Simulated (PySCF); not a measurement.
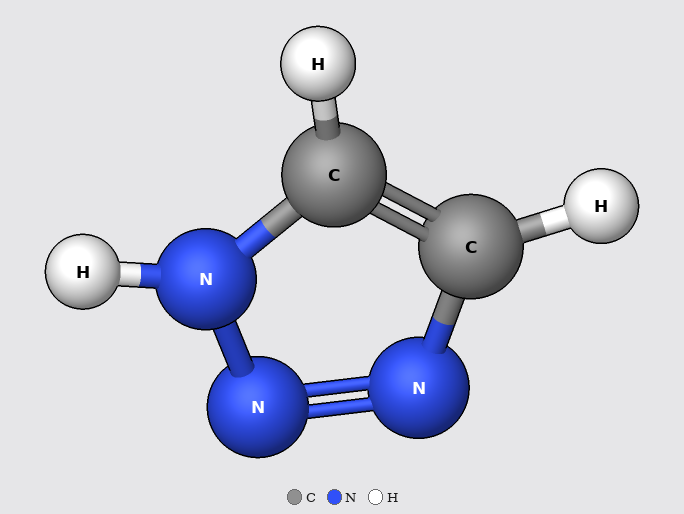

The computed structure is the end point of a PBE0-D3(BJ)/def2-TZVP optimisation. No frequency run is at hand to confirm it as a minimum. Level of theory: WP04/pcSseg-2 in chloroform (IEF-PCM) (PySCF 2.14.0).

Computed properties:

The species is C2H3N3 (`c1c[nH]nn1`).
- dipole moment: 5.55 D
- HOMO energy (Kohn–Sham orbital): −8.85 eV
- LUMO energy (Kohn–Sham orbital): −2.50 eV
- HOMO–LUMO gap: 6.34 eV

The WP04/pcSseg-2 NMR shielding run behind this (8 atoms in its input) took 29 s on one thread of Arm Neoverse N1, with a peak memory of 0.86 GiB. The host was shared, so the time is rough.
